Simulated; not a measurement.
**C₆H₃F₄: one change and its effect**

System: C₆H₃F₄, charge +1.
Method of the first run: RKS PBE-D4/def2-TZVPP.

The geometry comes from this level: PBE0-D4/def2-TZVP. Text and figures count atoms from 1; the logs count them from 0 in places.

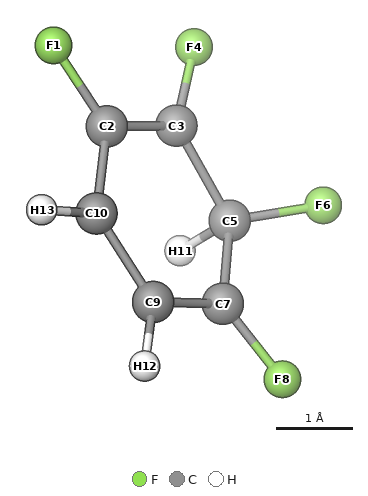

Fig. 1: The structure as given in the input (ball-and-stick view, seen at a tilt; atoms are numbered from 1 in the order of the input). Bond lengths as drawn: C–C 1.36 to 1.49 Å, C–F 1.28 to 1.34 Å and C–H 1.08 to 1.12 Å.

**Input, the first run**
```yaml
crystal:
  periodic: [false, false, false]
  atoms:
    - { symbol: F, position_ang: [0.94911351, 2.56578559, 0.46929509] }
    - { symbol: C, position_ang: [0.72824997, 1.2901229, 0.28023358] }
    - { symbol: C, position_ang: [-0.54672444, 0.80120425, 0.23028121] }
    - { symbol: F, position_ang: [-1.5821905, 1.54831185, 0.35047992] }
    - { symbol: C, position_ang: [-0.78509494, -0.66595432, 0.14215865] }
    - { symbol: F, position_ang: [-1.90460239, -0.98764049, -0.5161443] }
    - { symbol: C, position_ang: [0.40808823, -1.46289441, -0.26012173] }
    - { symbol: F, position_ang: [0.17208388, -2.68714819, -0.5694912] }
    - { symbol: C, position_ang: [1.66541709, -0.94527118, -0.20809307] }
    - { symbol: C, position_ang: [1.80178736, 0.41974751, 0.0607902] }
    - { symbol: H, position_ang: [-0.89191653, -0.95338205, 1.22028345] }
    - { symbol: H, position_ang: [2.52854943, -1.56506633, -0.41690139] }
    - { symbol: H, position_ang: [2.79607936, 0.85896483, 0.08322958] }
total_charge: 1
basis:
  gaussian: { orbitals: def2-TZVPP }
hamiltonian:
  xc: pbe
  dispersion: d4
```

Command:
```bash
dft run input.yaml --threads 4 --pin off --max-ram 10240MiB --backend cpu --events-out ev --progress --plain --runs-dir out
```

Hardware: 4 threads of Intel Xeon @ 2.50GHz (Skylake/Cascade Lake), 189 GiB of memory available, shared host.

**Output (the first run)**
```
Engine: dft, x86_64-unknown-linux-gnu
Functional definition: PBE
  parameter kappa = 0.804
  parameter beta = 0.06672455060314922
  exchange = pbe_x(kappa = kappa, mu = beta*pi^2/3)
  correlation = pbe_c(beta = beta)
1881 factors; their error is unknown
mean field evaluation 1: about -17104.9727 eV, gradient 7.9e1 eV
mean field evaluation 2: about -17094.2072 eV, gradient 9.9e1 eV
mean field evaluation 4: about -17117.3906 eV, gradient 8.6e0 eV
mean field evaluation 8: about -17117.5719 eV, gradient 2.5e-1 eV
mean field evaluation 16: about -17117.5179 eV, gradient 4.5e-3 eV
mean field -17117.51787395 eV, -629.0571791974 hartree, gradient 4.4e-5 eV, S^2 0.000000; 0 other end points of the search recorded, 0 dependent functions left out
reference -17117.51790909 eV, -629.0571804887 hartree; 37, 37 occupied and 315, 315 virtual orbitals, 1881 factors
Total energy: -17117.84841255 eV, -629.0693262668 hartree
```

For the second run the input was changed thus:
```diff
-  xc: pbe
+  xc: pbe0
```

What does this change do to the results?

The total energies belong to different methods, so their difference says nothing on which is more stable or more accurate. The functional changes from PBE to PBE0. On the same kind of shared host the second run took about 1.6 times as long.

**Output (the second run)**
```
Engine: dft, x86_64-unknown-linux-gnu
Functional definition: PBE0
  parameter a = 0.25
  parameter kappa = 0.804
  parameter beta = 0.06672455060314922
  exchange = (1 - a)*pbe_x(kappa = kappa, mu = beta*pi^2/3) + a*exact_x
  correlation = pbe_c(beta = beta)
1881 factors; their error is unknown
mean field evaluation 1: about -17110.3382 eV, gradient 6.4e1 eV
mean field evaluation 2: about -17110.5887 eV, gradient 6.1e1 eV
mean field evaluation 4: about -17117.5209 eV, gradient 3.7e0 eV
mean field evaluation 8: about -17117.5496 eV, gradient 1.8e-1 eV
mean field evaluation 16: about -17117.5871 eV, gradient 4.4e-4 eV
mean field -17117.58710155 eV, -629.0597232645 hartree, gradient 7.8e-5 eV, S^2 0.000000; 0 other end points of the search recorded, 0 dependent functions left out
reference -17117.58712824 eV, -629.0597242456 hartree; 37, 37 occupied and 315, 315 virtual orbitals, 1881 factors
Total energy: -17117.86525955 eV, -629.0699453827 hartree
```

**The two runs side by side**

| quantity | the first run | the second run |
| --- | --- | --- |
| outcome | converged | converged |
| total energy (hartree) | −629.069326 | −629.069945 |
| basis functions | 352 | 352 |
| wall time (shared host) | 9.2 s | 15 s |
